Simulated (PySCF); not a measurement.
# C5H8Si: NMR shielding calculation

The run: NMR shielding calculation of C5H8Si, SMILES [SiH3]C1=CCC=C1. Method and program: GIAO CAM-B3LYP/pcSseg-1 NMR shielding, non-relativistic, IEF-PCM acetonitrile (PySCF 2.14.0).

The geometry comes from this level: GFN2-xTB. Figures and captions count atoms from 1; the log counts them from 0 in places.

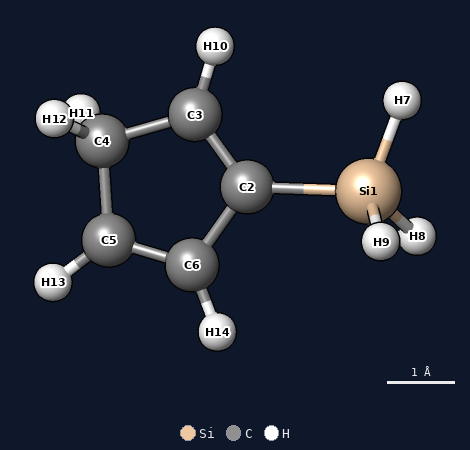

Fig. 1: The structure (ball-and-stick view, seen at a tilt; atoms are numbered from 1 in the order of the input). Bond lengths as drawn: C–C 1.34 to 1.49 Å, C–H 1.08 to 1.09 Å, C–Si 1.87 Å and H–Si 1.46 to 1.47 Å.

Input:
```
{"job": {"xc": "CAM-B3LYP", "basis": "pcSseg-1", "solvent": "acetonitrile", "kind": "nmr", "pop": false}, "charge": 0, "multiplicity": 1}
Si     2.341795    -0.016929     0.097353
C      0.470255     0.001138     0.013269
C     -0.319033     0.763499    -0.767334
C     -1.757849     0.458514    -0.515873
C     -1.679407    -0.601665     0.532822
C     -0.397227    -0.847481     0.820902
H      2.875663     0.948543    -0.865112
H      2.829745    -1.362851    -0.221829
H      2.772169     0.339543     1.453609
H      0.003781     1.498681    -1.482378
H     -2.263250     0.105565    -1.418116
H     -2.304828     1.337905    -0.167162
H     -2.549005    -1.066457     0.961238
H     -0.023488    -1.558477     1.536445
```

The first line tells a small driver script what to run in PySCF; the rest is the geometry in Å.

Run on 1 CPU thread, shared host.

Run as:
```bash
OMP_NUM_THREADS=1 python <driver script> task.json out
```

The program's output:
```
coarse grid: 12016 points
cycle   1  E = -484.5793350366  dE =  9.316e-01  |g| = 3.069e-01  |ddm| = 3.400e+00
cycle   2  E = -484.5934547639  dE = -1.412e-02  |g| = 2.373e-01  |ddm| = 5.715e-01
cycle   3  E = -484.6075705299  dE = -1.412e-02  |g| = 3.528e-02  |ddm| = 2.278e-01
cycle   4  E = -484.6078662491  dE = -2.957e-04  |g| = 1.840e-02  |ddm| = 5.759e-02
cycle   5  E = -484.6079468038  dE = -8.055e-05  |g| = 3.797e-03  |ddm| = 1.745e-02
cycle   6  E = -484.6079507470  dE = -3.943e-06  |g| = 6.278e-04  |ddm| = 4.229e-03
final grid: 110944 points
cycle   7  E = -484.6550978759  dE = -2.106e-05  |g| = 3.249e-03  |ddm| = 1.538e-02
cycle   8  E = -484.6550986663  dE = -7.904e-07  |g| = 2.829e-03  |ddm| = 5.392e-03
cycle   9  E = -484.6551006672  dE = -2.001e-06  |g| = 1.681e-04  |ddm| = 2.271e-03
cycle  10  E = -484.6551006736  dE = -6.363e-09  |g| = 7.512e-05  |ddm| = 2.646e-04
cycle  11  E = -484.6551006747  dE = -1.186e-09  |g| = 2.740e-05  |ddm| = 1.007e-04
cycle  12  E = -484.6551006750  dE = -2.171e-10  |g| = 9.195e-06  |ddm| = 2.990e-05
```

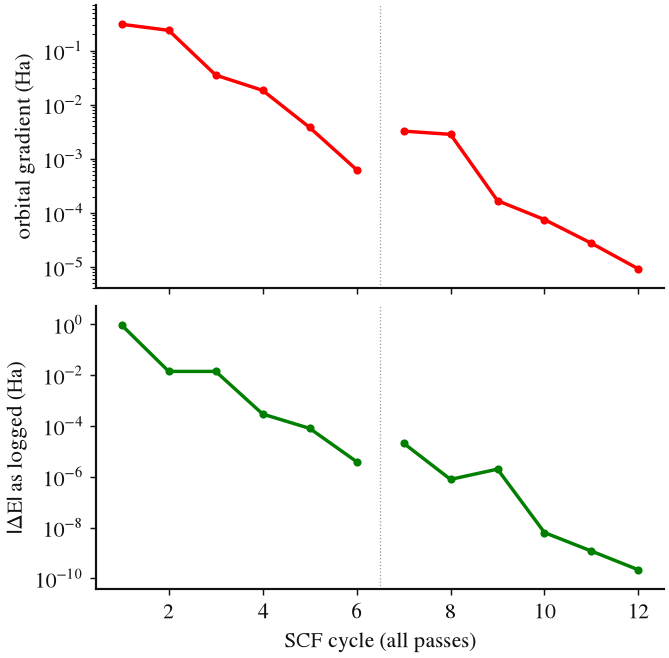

Fig. 2: Convergence of the self-consistent field: orbital gradient and size of the energy change against the SCF cycle. The dotted line marks the change from a coarse to the final integration grid. The first 6 cycles use a coarse grid, the final grid takes over at cycle 7, and the field converges after 12 cycles in all.

```
converged SCF energy = -484.6551006750

GIAO shielding tensors (ppm)
atom      isotropic    diamagn.    paramagn.     s11        s22        s33       span
  0 Si     424.435     880.186    -455.751    390.103    423.059    460.143     70.040
  1 C       40.222     256.826    -216.604    -66.243     28.649    158.262    224.504
  2 C       23.138     253.420    -230.283    -97.739     23.761    143.391    241.130
  3 C      136.215     251.762    -115.546    125.809    133.699    149.138     23.328
  4 C       38.004     255.810    -217.806    -73.743     36.352    151.403    225.146
  5 C       40.046     252.425    -212.380    -69.180     49.031    140.286    209.466
  6 H       27.539      29.192      -1.653     23.950     26.641     32.025      8.075
  7 H       27.519      28.999      -1.480     24.419     25.731     32.408      7.989
  8 H       27.519      28.993      -1.474     24.446     25.692     32.418      7.972
  9 H       24.489      32.599      -8.110     22.928     23.196     27.342      4.414
 10 H       28.477      28.882      -0.406     23.962     26.695     34.774     10.812
 11 H       28.481      28.887      -0.406     23.967     26.690     34.785     10.818
 12 H       24.791      31.067      -6.277     23.610     24.592     26.170      2.560
 13 H       24.828      31.983      -7.155     23.007     23.693     27.784      4.777
```

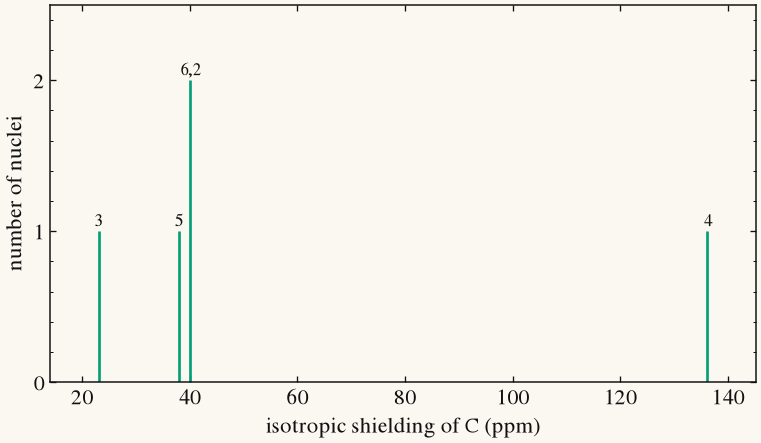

Fig. 3: Isotropic shieldings of the carbon nuclei in this fixed geometry, labelled by atom number; shielding grows to the right, so chemical shift grows to the left. The least shielded is C3 (23.1 ppm), the most shielded C4 (136.2 ppm).

Results in brief:

```tsv
quantity	value
outcome	converged
total energy	−484.655101 hartree
HOMO	−7.74 eV
LUMO	0.54 eV
dipole moment	1.48 D
isotropic shielding, Si	424.4 ppm
isotropic shielding, C	23.1 to 136.2 ppm
isotropic shielding, H	24.5 to 28.5 ppm
wall time	13 s
peak memory	0.83 GiB
```

Hardware: one thread of Intel Xeon 6975P-C. The machine was shared with other jobs.
